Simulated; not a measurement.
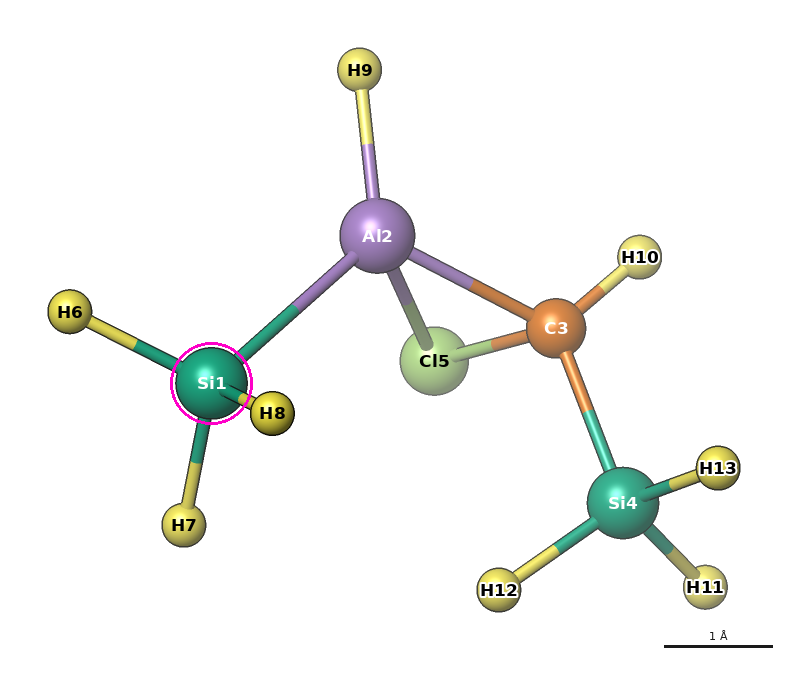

Orthographic view. Atoms fade into the background with distance from the viewer. The geometry was computed by an optimisation with PBE0-D4/def2-TZVP. No frequency run is at hand to confirm it as a minimum.

**Which atoms are bonded to the circled atom?**

The circled atom is Si1; it is bonded to Al2, H6, H7, H8.

**Which two atoms are farthest apart in space?**

H6 and H11, 6.90 Å.

**Of Si4 and H13, which is nearer the viewer?**

H13; the bond to Si4 points away from the viewer, so it looks shorter than its 1.49 Å.

**What is the shortest path along bonds from the circled atom to H11?**

Si1–Al2–C3–Si4–H11, 4 bonds; through space the two are 5.47 Å apart.

Cost: the PBE0-D4/def2-TZVP relaxation behind this (13 atoms in its input) took 2.4 min (wall time) on 4 threads of Arm Neoverse V2. The host was shared, so the time is rough. The program was a development build.
